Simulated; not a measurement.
# H on Al(110), shortbridge start, 2x2 cell: work function, bands and core levels

Wanted: core-level shifts and unfolded surface bands for H on Al(110), shortbridge start, 2x2 cell.

Main program and level: unnamed code; DFT, PBE, plane-wave PAW, default files, scalar-relativistic.

### Step 1. Set-up

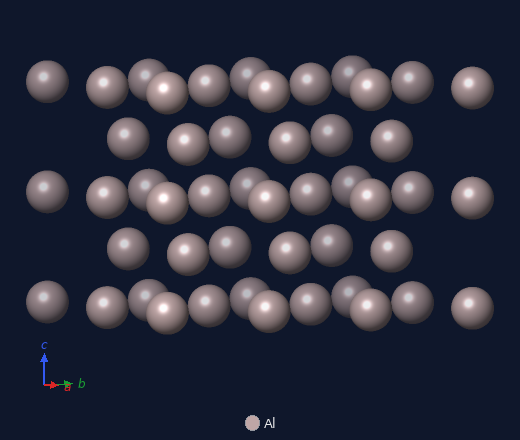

Start, viewed from the side, with the c axis up; aluminium light grey. 2×3×1 cells are drawn. Some periodic images of atoms are drawn too.

The cell holds 5 atoms: 5 Al. Its edges and angles: a = 4.040 Å, b = 2.857 Å, c = 20.713 Å, α = 90.0°, β = 90.0°, γ = 90.0°. It derives from Al. Vacuum lies along c.

### Step 2. The clean face

The clean face is the reference for what the added atoms change.

input.yaml

```yaml
crystal:
  lattice:
    - [4.04, 0.0, 0.0]
    - [0.0, 2.856711396, 0.0]
    - [0.0, 0.0, 20.713422792]
  atoms:
    - { symbol: Al, position: [0.0, 0.0, 0.637915951] }
    - { symbol: Al, position: [0.5, 0.5, 0.568957975] }
    - { symbol: Al, position: [0.0, 0.0, 0.5] }
    - { symbol: Al, position: [0.5, 0.5, 0.431042025] }
    - { symbol: Al, position: [0.0, 0.0, 0.362084049] }
kpoints:
  mp_grid: { grid: [10, 14, 1] }
scf:
  occupations: { method: fermi_dirac, width: 0.05 }
  n_extra_bands: 12
hamiltonian:
  xc: pbe
  pseudopotentials: { kind: paw }
output:
  forces: true
  write_potential: true
  volumetric_format: []
  dos:
    projected: true
    de: 0.05
    e_range: [-30, 12]
    method: { smearing: { sigma: 0.1, scheme: gaussian } }
efield:
  axis: 3
  dipole_correction: true
relax:
  f_tol: 0.03
  max_steps: 50
  constraints: [{ sites: [2, 3, 4] }]
```

Started as:

```
dft run input.yaml --threads 4 --pin off --max-ram 12288MiB --backend cpu --events-out ev --progress --plain --runs-dir out
```

Numbers of over 12 decimals in the logs are rounded to 6 here.

The program printed:

```text
scf.n_extra_bands = 12 over 8 filled bands (N_el = 15.0): the run solves 20 bands
Engine: dft, x86_64-unknown-linux-gnu
Pseudopotentials: kind: paw
Pseudopotential: Al, paw, valence charge 3, recommended cutoff 420 eV (normal), Al.paw
Functional definition: PBE
  parameter kappa = 0.804
  parameter beta = 0.066725
  exchange = pbe_x(kappa = kappa, mu = beta*pi^2/3)
  correlation = pbe_c(beta = beta)
Crystal: 5 atoms, lattice volume = 239.056 Å³
Basis set: ecut = 420 eV, 4701 PW (Γ), exchange–correlation on 60×40×288 points (8 copies of the dense FFT grid, shifted against one another)
Bands: 20, of which v1, the nominal top of the filled ones, is band 8 counted from 1 (7 counted from 0)
Symmetry: 4 space group operations
k-points: 48 of 140
Non-local potential: Al, projectors of the file, l = 0: 2, l = 1: 2, l = 2: 1
PAW form: soft (Blöchl's): semilocal exchange-correlation on the pseudo side does not see the compensation charge
PAW one-centre angular grid: Al, 110 points (default); XC on 64 Gauss nodes
Initial density: superposition of atomic densities (neutral atoms: chi_scale 0, normalization atom), corrected by the library's trained network
Initial wavefunctions: pseudopotential atomic-orbital guess
Functional: x = pbe(κ = 0.804, μ = 0.219515), c = pbe(β = 0.066725)
SCF iter   1: F=—  HF=-2686.119539 eV  |F-HF|=—  |Δ(HF+E_count)|=         —  Δρ=1.16e-3  dr2=7.16e-3  ethr=1.77e-3  p=0.000 e·Å  D=2.99e-14 V/Å  ΔV_dip=-0.00 eV  dr2_dipole=3.52e-9  V_vac-E_F(+/−)=3.93/3.93 eV  ⟨swp⟩=8.6  Hψ=6964  notcnv=0  defer=47
efield: sawtooth ramp at fractional position 0.9500 (placed from the atoms, in the widest stretch of the axis that holds none; the zero of the levels goes with the place), width 0.1000; the density the first Hamiltonian is built on has a dipole p = 0.000 e·Å; the dipole correction subtracts the counter field D = 2.99e-14 V/Å, which shifts the + side's vacuum level by -0.00 eV against the − side's; the planar-averaged density in the ramp window peaks in size at 6.9e-5 e/Å³
preconditioner: auto → LDOS  [metal: Δε(μ)=0.082 eV  Ē_g=8.169 eV  σ=0.050 eV  W_gap=0.37  n_scr=20 (ndim 8)  ℏωp=9.3 eV  f_vac=0.499  D(μ)=1.21/eV (n_scr^D=6)  β→1.0]
SCF iter   2: F=—  HF=-2686.120031 eV  |F-HF|=—  |Δ(HF+E_count)|=   4.92e-4  Δρ=3.15e-4  dr2=1.13e-3  ethr=4.77e-5  p=0.000 e·Å  D=2.53e-6 V/Å  ΔV_dip=-0.00 eV  dr2_dipole=2.11e-8  V_vac-E_F(+/−)=3.91/3.91 eV  ⟨swp⟩=3.1  Hψ=2027  notcnv=0  defer=195
SCF iter   3: F=—  HF=-2686.120002 eV  |F-HF|=—  |Δ(HF+E_count)|=   2.91e-5  Δρ=1.07e-4  dr2=3.22e-4  ethr=7.50e-6  p=0.000 e·Å  D=3.58e-6 V/Å  ΔV_dip=-0.00 eV  dr2_dipole=6.91e-9  V_vac-E_F(+/−)=3.94/3.94 eV  ⟨swp⟩=1.9  Hψ=959  notcnv=0  defer=195
iter 4 did not close the SCF: its close was put off for the readings that it lacked (scf_convergence_deferred on its scf_iter line)
SCF iter   4: F=-2686.119968 eV  HF=-2686.119979 eV  |F-HF|=1.07e-5  |Δ(HF+E_count)|=   2.34e-5  Δρ=4.16e-5  dr2=1.68e-5  ethr=2.15e-6  p=0.000 e·Å  D=1.83e-7 V/Å  ΔV_dip=-0.00 eV  dr2_dipole=4.36e-10  V_vac-E_F(+/−)=3.93/3.93 eV  ⟨swp⟩=1.5  Hψ=871  notcnv=0  defer=195
iter 5 did not close the SCF: its close was put off for the readings that it lacked (scf_convergence_deferred on its scf_iter line)
SCF iter   5: F=-2686.119977 eV  HF=-2686.119977 eV  |F-HF|=2.89e-7  |Δ(HF+E_count)|=   1.55e-6  Δρ=1.11e-5  dr2=8.88e-7  ethr=1.12e-7  p=-0.000 e·Å  D=-7.28e-8 V/Å  ΔV_dip=0.00 eV  dr2_dipole=8.91e-13  V_vac-E_F(+/−)=3.93/3.93 eV  ⟨swp⟩=2.0  Hψ=983  notcnv=0  defer=195
SCF iter   6: F=-2686.119977 eV  HF=-2686.119977 eV  |F-HF|=8.59e-9  |Δ(HF+E_count)|=   1.55e-7  Δρ=1.70e-6  dr2=2.52e-8  ethr=5.92e-9  p=0.000 e·Å  D=1.47e-8 V/Å  ΔV_dip=-0.00 eV  dr2_dipole=2.36e-11  V_vac-E_F(+/−)=3.93/3.93 eV  ⟨swp⟩=13.7  Hψ=6765  notcnv=0
SCF 1 converged in 6 iterations: F = -2686.119977 eV  dr2 = 2.52e-8
  greatest PAW one-centre occupation: 0.486 electrons in one spin orbital (limit 2), on the Al atom at site 0 (counted from 0), in its partial waves of l = 0
relax step   1: F+E_penalty+E_count = -2686.11997722 eV  Δ(F+E_penalty+E_count) = +0.000e0 eV  max|allowed force component| = 2.312e-1 eV/Å  Δτ_max = 0.0000 Å  (6 SCF iters, dr2 threshold 2.25e-5 eV, accepted)
Initial density: handed on by an earlier stage of this run
Initial wavefunctions: those handed on with the density
iter 1 solved again at ethr=8.52e-5 eV; its pass at ethr=3.10e-3 eV (dr2=1.28e-2 eV) is discarded
SCF iter   1: F=—  HF=-2686.130650 eV  |F-HF|=—  |Δ(HF+E_count)|=         —  Δρ=1.25e-3  dr2=1.80e-2  ethr=8.52e-5  p=0.000 e·Å  D=6.49e-9 V/Å  ΔV_dip=-0.00 eV  dr2_dipole=3.64e-4  V_vac-E_F(+/−)=3.95/3.95 eV  ⟨swp⟩=2.2  Hψ=4997  notcnv=0  defer=211
efield: sawtooth ramp at fractional position 0.9500 (handed on by an earlier solve), width 0.1000; the density the first Hamiltonian is built on has a dipole p = 0.000 e·Å; the dipole correction subtracts the counter field D = 6.49e-9 V/Å, which shifts the + side's vacuum level by -0.00 eV against the − side's; the planar-averaged density in the ramp window peaks in size at 1.9e-6 e/Å³
eigensolver tolerance schedule calibrated: the retry pair's looser diagonalisation under-reported the residual by θ = 0.29 (0.19/decade); ethr = c·dr2/N_el runs at the constant in force after the calibration composes with the one it found (an armed cap, an earlier calibration), c = 2.9e-2
preconditioner: auto → LDOS  [metal: Δε(μ)=0.035 eV  Ē_g=8.217 eV  σ=0.050 eV  W_gap=0.17  n_scr=20 (ndim 8)  ℏωp=9.3 eV  f_vac=0.505  D(μ)=1.21/eV (n_scr^D=6)  β→1.0]
SCF iter   2: F=—  HF=-2686.129950 eV  |F-HF|=—  |Δ(HF+E_count)|=   7.00e-4  Δρ=9.30e-4  dr2=1.38e-2  ethr=3.48e-5  p=0.004 e·Å  D=3.35e-3 V/Å  ΔV_dip=-0.07 eV  dr2_dipole=3.40e-5  V_vac-E_F(+/−)=3.86/3.93 eV  ⟨swp⟩=2.1  Hψ=1500  notcnv=0  defer=211
SCF iter   3: F=—  HF=-2686.127579 eV  |F-HF|=—  |Δ(HF+E_count)|=   2.37e-3  Δρ=1.44e-4  dr2=3.76e-4  ethr=2.67e-5  p=-0.002 e·Å  D=-1.15e-3 V/Å  ΔV_dip=0.02 eV  dr2_dipole=1.05e-4  V_vac-E_F(+/−)=3.96/3.94 eV  ⟨swp⟩=2.4  Hψ=1300  notcnv=0  defer=211
SCF iter   4: F=—  HF=-2686.127764 eV  |F-HF|=—  |Δ(HF+E_count)|=   1.85e-4  Δρ=4.88e-5  dr2=3.88e-5  ethr=7.25e-7  p=-0.001 e·Å  D=-4.56e-4 V/Å  ΔV_dip=0.01 eV  dr2_dipole=1.78e-5  V_vac-E_F(+/−)=3.95/3.94 eV  ⟨swp⟩=2.4  Hψ=1279  notcnv=0  defer=211
SCF iter   5: F=-2686.127766 eV  HF=-2686.127766 eV  |F-HF|=2.83e-7  |Δ(HF+E_count)|=   1.84e-6  Δρ=9.88e-6  dr2=4.35e-7  ethr=6.45e-9  p=-0.001 e·Å  D=-7.66e-4 V/Å  ΔV_dip=0.02 eV  dr2_dipole=2.10e-10  V_vac-E_F(+/−)=3.96/3.94 eV  ⟨swp⟩=14.7  Hψ=7005  notcnv=0
SCF 2 converged in 5 iterations: F = -2686.127766 eV  dr2 = 4.35e-7
  greatest PAW one-centre occupation: 0.486 electrons in one spin orbital (limit 2), on the Al atom at site 4 (counted from 0), in its partial waves of l = 0
relax step   2: F+E_penalty+E_count = -2686.12776637 eV  Δ(F+E_penalty+E_count) = -7.789e-3 eV  max|allowed force component| = 7.217e-2 eV/Å  Δτ_max = 0.1059 Å  (5 SCF iters, dr2 threshold 3.34e-6 eV, accepted)
SCF iter   1: F=—  HF=-2686.129498 eV  |F-HF|=—  |Δ(HF+E_count)|=         —  Δρ=3.89e-4  dr2=1.83e-3  ethr=1.05e-4  p=-0.001 e·Å  D=-7.66e-4 V/Å  ΔV_dip=0.02 eV  dr2_dipole=4.94e-5  V_vac-E_F(+/−)=3.95/3.94 eV  ⟨swp⟩=2.9  Hψ=2610  notcnv=0  defer=206
efield: sawtooth ramp at fractional position 0.9500 (handed on by an earlier solve), width 0.1000; the density the first Hamiltonian is built on has a dipole p = -0.001 e·Å; the dipole correction subtracts the counter field D = -7.66e-4 V/Å, which shifts the + side's vacuum level by +0.02 eV against the − side's; the planar-averaged density in the ramp window peaks in size at 1.8e-6 e/Å³
preconditioner: auto → LDOS  [metal: Δε(μ)=0.084 eV  Ē_g=8.183 eV  σ=0.050 eV  W_gap=0.40  n_scr=20 (ndim 8)  ℏωp=9.3 eV  f_vac=0.502  D(μ)=1.20/eV (n_scr^D=6)  β→1.0]
SCF iter   2: F=—  HF=-2686.129416 eV  |F-HF|=—  |Δ(HF+E_count)|=   8.14e-5  Δρ=2.93e-4  dr2=1.80e-3  ethr=1.22e-5  p=-0.002 e·Å  D=-1.87e-3 V/Å  ΔV_dip=0.04 eV  dr2_dipole=4.84e-5  V_vac-E_F(+/−)=3.98/3.94 eV  ⟨swp⟩=2.5  Hψ=1768  notcnv=0  defer=206
SCF iter   3: F=—  HF=-2686.129140 eV  |F-HF|=—  |Δ(HF+E_count)|=   2.76e-4  Δρ=4.24e-5  dr2=3.10e-5  ethr=1.20e-5  p=-0.001 e·Å  D=-5.50e-4 V/Å  ΔV_dip=0.01 eV  dr2_dipole=7.82e-6  V_vac-E_F(+/−)=3.95/3.94 eV  ⟨swp⟩=1.9  Hψ=909  notcnv=0  defer=206
SCF iter   4: F=—  HF=-2686.129349 eV  |F-HF|=—  |Δ(HF+E_count)|=   2.09e-4  Δρ=2.29e-5  dr2=9.90e-6  ethr=2.07e-7  p=-0.001 e·Å  D=-6.30e-4 V/Å  ΔV_dip=0.01 eV  dr2_dipole=1.38e-6  V_vac-E_F(+/−)=3.95/3.94 eV  ⟨swp⟩=2.3  Hψ=1063  notcnv=0  defer=206
SCF iter   5: F=—  HF=-2686.129348 eV  |F-HF|=—  |Δ(HF+E_count)|=   1.23e-6  Δρ=6.53e-6  dr2=4.98e-7  ethr=6.60e-8  p=-0.001 e·Å  D=-6.02e-4 V/Å  ΔV_dip=0.01 eV  dr2_dipole=1.82e-8  V_vac-E_F(+/−)=3.95/3.94 eV  ⟨swp⟩=1.5  Hψ=862  notcnv=0  defer=206
SCF iter   6: F=-2686.129348 eV  HF=-2686.129348 eV  |F-HF|=1.70e-8  |Δ(HF+E_count)|=   7.66e-8  Δρ=1.76e-6  dr2=2.95e-8  ethr=6.67e-10  p=-0.001 e·Å  D=-5.95e-4 V/Å  ΔV_dip=0.01 eV  dr2_dipole=1.41e-9  V_vac-E_F(+/−)=3.95/3.94 eV  ⟨swp⟩=14.2  Hψ=6281  notcnv=0
SCF 3 converged in 6 iterations: F = -2686.129348 eV  dr2 = 2.95e-8
relax step   3: F+E_penalty+E_count = -2686.12934829 eV  Δ(F+E_penalty+E_count) = -1.582e-3 eV  max|allowed force component| = 9.191e-3 eV/Å  Δτ_max = 0.0261 Å  (6 SCF iters, accepted)
NSCF: frozen V_eff on 48 k-points
the search or the solves at the SCF's close seem to have found levels that the self-consistency loop had missed (the run counts 1). By its estimate they hold under 1e-12 electrons; where the run keeps them, the occupations were computed again with them
WARN: The output density's exchange-correlation potential varies sharply where the density is thin. Do not read a vacuum level from v_tot or v_xc, or from such a field of the output density. On a cell that repeats whose density bears no net charge and no dipole along the vacuum's axis use v_es (v_loc + v_h of the components); under efield.dipole_correction with no amplitude use v_es + v_field, which holds any externa [...]
SCF converged after 6 iterations
Free energy (F): -2686.129348 eV
Harris-Foulkes:  -2686.129348 eV  (|F-HF|=1.70e-8)
Internal energy: -2686.118474 eV  (E = F + TS)
E sigma→0 (E₀):  -2686.123911 eV
Entropy (-TS):   -0.010874 eV (-2.175 meV/atom)
Fermi energy:    0.254138 eV
Dipole field:    D = -0.000641 V/Å  (p = -0.000847 e·Å, saw-weighted, corrected)
Work function:   Φ+ = 3.9512 eV   Φ− = 3.9379 eV
Levels:          The Fermi level and band energies are counted from a zero that moves with the ramp; work functions are not
--- Per-component energies (eV) ---
  E_band       = -58.500524
  E_kinetic    = 107.408944
  E_local      = -2547.551005  (includes V_loc(G=0)·N_el)
  E_nonlocal   = 52.624563
  E_hartree    = 1243.384495
  E_xc         = -194.795620
  E_vxc        = -139.536821  (∫ρ·V_xc dr)
  E_paw        = -2336.535294  (= ΣΔE_a)
  E_vpaw       = -18.210691  (= ΣTr[D̂ρ^β])
  E_aug_tail   = -0.000011  (compensation charges beyond the density's cutoff)
  E_efield     = 0.000000  (sawtooth field / dipole correction)
  E_vefield    = -0.000167  (∫n·V_field dr)
  E_ewald      = 989.345453
  E_smearing   = -0.010874  (= −TS)
  E_closure    = -0.000000  (closes the sum)
  Σ components = -2686.129348   (vs F -2686.129348, Δ=0.00e0)
--- Forces (eV/Å), atoms counted from 1 ---
  atom   1  Al     0.00000000     0.00000000    -0.00053790
  atom   2  Al     0.00000000     0.00000000     0.00919120
  atom   3  Al     0.00000000     0.00000000    -0.15477723
  atom   4  Al     0.00000000     0.00000000    -0.07206202
  atom   5  Al     0.00000000     0.00000000     0.21816853
  max |Σ_I F_I| component: 1.74e-5 eV/Å
--- Band table (eV; the first three rows and the last of 48) ---
  k-point 0: bands = [... 4 lower, -2.2390, -0.8325, -0.6061, -0.5440, 0.9600, 1.9611, 2.2686, 3.5593, ... 8 higher]
  k-point 1: bands = [... 4 lower, -2.1544, -0.7464, -0.5216, -0.4605, 1.0451, 2.0457, 2.3444, 3.6160, ... 8 higher]
  k-point 2: bands = [... 4 lower, -1.9010, -0.5003, -0.2680, -0.2159, 1.2936, 2.2995, 2.4112, 2.5290, ... 8 higher]
  k-point 47: bands = [... 4 lower, -2.4293, -2.4273, -2.2389, -1.1171, -0.5273, 0.5844, 0.9245, 1.0878, ... 8 higher]
--- Relaxed structure (3 steps of the walk, 3 accepted, 0 SCFs on fresh bases) ---
  F+E_penalty+E_count = -2686.12934829 eV   max|allowed force component| = 9.191e-3 eV/Å
  atoms:
    - { symbol: Al, position: [0.0, 0.0, 0.634066] }
    - { symbol: Al, position: [0.5, 0.5, 0.568595] }
    - { symbol: Al, position: [0.0, 0.0, 0.5] }
    - { symbol: Al, position: [0.5, 0.5, 0.431042] }
    - { symbol: Al, position: [0.0, 0.0, 0.362084049] }
```

Wall time 12 s (4 threads of Intel Xeon Platinum 8488C (Sapphire Rapids), shared host); peak memory 0.64 GiB.

Step by step:

```
step  energy less that of the first step (eV)  largest force component (eV/Å)
   1                                   0.0000                          0.2312
   2                                  -0.0078                          0.0722
   3                                  -0.0094                          0.0092
```

Forces are held to the 4 operations that the run works with; a distortion that breaks them can't arise in this run.

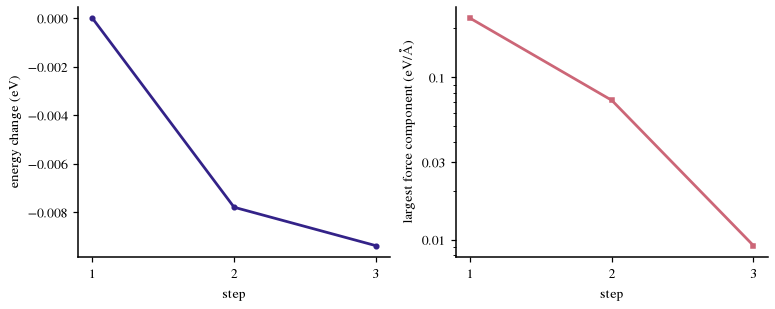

Energy and largest force along the relaxation.

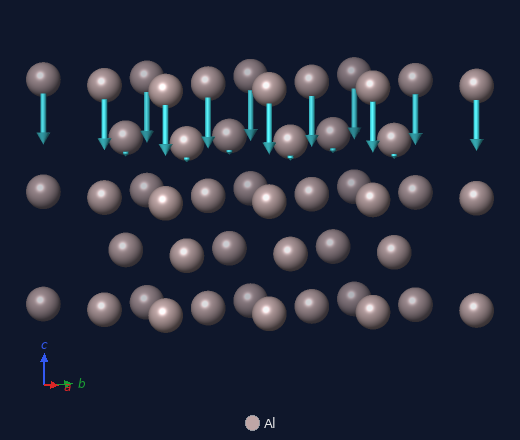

Displacements in the relaxation, exaggerated; the longest in the cell stands for 0.08 Å. 2×3×1 cells are drawn. Some periodic images of atoms are drawn too.

The atoms that moved most (Å):

```
atom     dx     dy      dz  length
 Al1  0.000  0.000  -0.080   0.080
 Al2  0.000  0.000  -0.008   0.008
```

Final coordinates:

```xyz
5
Lattice="4.0400 0.0000 0.0000 0.0000 2.8567 0.0000 0.0000 0.0000 20.7134" Properties=species:S:1:pos:R:3
Al    0.0000    0.0000   13.1337
Al    2.0200    1.4284   11.7776
Al    0.0000    0.0000   10.3567
Al    2.0200    1.4284    8.9284
Al    0.0000    0.0000    7.5000
```

Numbers from this step:

```yaml
free_energy: -2686.1293 eV
energy_at_zero_smearing: -2686.1239 eV
smearing_term_ts: 0.01087 eV
fermi_energy: 0.2541 eV
symmetry_operations: 4
zero_of_energy: Fermi level
share_of_occupied_states_in_no_projected_shell: 0.0158 of the occupied states in the window
dos_at_the_fermi_level: 1.192 states/eV/cell
work_function_upper_face: 3.951 eV
work_function_lower_face: 3.938 eV
```

The DOS has structure finer than the step of the table below, so its rows give means over 1 eV, whole bins alone (the curve runs from -12.4 to 5.72 eV). Peaks (eV: height): total -3.2: 2.92, -1.8: 2.68, 0.5: 3.32, 1.1: 3.38, 2.1: 3.90, 4.5: 4.38, 5.3: 5.05; Al 3p 0.5: 2.26, 1.1: 2.27, 2.0: 2.81, 3.0: 2.24, 3.4: 2.22, 4.0: 2.32, 4.5: 2.33; Al 3s -4.9: 0.975, -4.2: 0.858, -3.5: 0.871, -3.2: 0.919, 0.2: 0.877, 0.5: 0.883, 1.1: 0.917.

DOS against E, zero at the Fermi level; means over each step; values in states/eV/cell:

```
E (eV)   total   Al 3p   Al 3s
   -11  0.0788  0.0190  0.0597
   -10   0.495   0.228   0.266
    -9   0.653   0.376   0.276
    -8    1.01   0.617   0.389
    -7    1.06   0.683   0.369
    -6    1.41   0.867   0.533
    -5    1.62   0.965   0.644
    -4    1.37   0.847   0.506
    -3    2.24    1.55   0.654
    -2    2.12    1.61   0.469
    -1    2.03    1.39   0.570
     0    2.27    1.50   0.661
     1    2.73    1.84   0.729
     2    2.79    1.96   0.562
     3    2.80    1.81   0.558
     4    3.69    2.02   0.577
     5    4.34    1.89   0.486
```

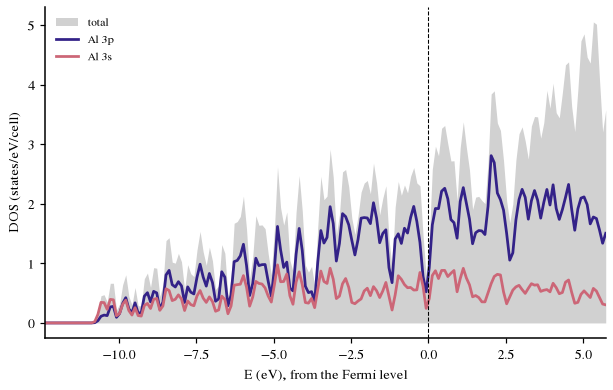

DOS against E.

The planar mean, electrostatic potential oscillates, so the rows of the table below give means over windows of 2 Å about each position, cut where the curve ends. Its maxima inside the range that stand out by 2 % of the span (Å: eV): 8.9: -4.24, 10.4: -4.28, 11.8: -4.38. Its minima: 8.2: -5.26, 9.6: -5.28, 11.1: -5.35, 12.5: -5.78.

From the Fermi level. Table of planar mean, electrostatic potential by z; means over each step:

```
z (Å)  planar mean, electrostatic potential (eV)
    0                                       3.94
    2                                       3.94
    4                                       3.92
    6                                       2.21
    8                                      -4.28
   10                                      -4.75
   12                                      -4.98
   14                                    -0.0800
   16                                       3.88
   18                                       3.95
   20                                       3.95
```

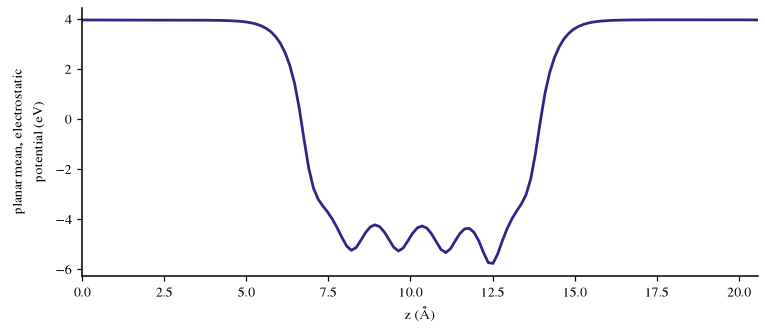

Planar mean, electrostatic potential, plotted against z.

Recipe: projected DOS times atomic cross section and asymmetry factor (unpolarised light, 45° from the beam), occupied states only, Fermi edge at 77 K, a Lorentzian width of 0.1 eV growing by 0.03 eV per eV of binding energy, and a resolution of 0.1 eV. Each atom is damped by exp[−depth/(λ cos θ)], θ = 60° from the normal, λ from the universal curve. Curves are cut 10 eV under the photon energy, above any shell that the free atom's threshold puts out of reach, or at the lower edge of the window: 11.2 eV at 21.2 eV, 12.4 eV at 60 eV, 12.4 eV at 600 eV, 12.4 eV at 1486.7 eV and 12.4 eV at 5950 eV. Matrix elements of the solid and inelastic losses aren't modelled, nor non-dipole terms, which matter above 3 keV.

How the area divides among the shells (%):

```
shell  21.2 eV  60 eV  600 eV  1486.7 eV  5950 eV
Al 3s     45.2   37.9    64.5       79.2     92.8
Al 3p     54.8   62.1    35.5       20.8      7.2
```

Cross sections used, in Mb an electron:

```
shell  21.2 eV  60 eV  600 eV  1486.7 eV  5950 eV
Al 3s     0.15   0.11  0.0025     3.5e-4   1.0e-5
Al 3p    0.070  0.084  6.3e-4     4.0e-5   3.1e-7
```

The DOS is smeared over a finite mesh, so a small value at the Fermi level depends on both. At the Fermi level the DOS is 1.19 states/eV a cell, and on the broadened curves Al 3p holds 66 % of the total there.

(Part 1 of 5 ends here.)

[Logs are printed without paths, hosts, clocks, repeated set-up lines and the standing remarks that a program may print on its own settings, such as how far it seeks lower states.]

[Hosts, paths, dates, database ids (printed as entryN), source tags and the programs' standing remarks are cut or masked in the printed files.]

[Maps of the electrostatic potential energy from the program leave out the sawtooth potential of an applied field or a dipole correction, so their vacuum need not be flat; work functions include it.]
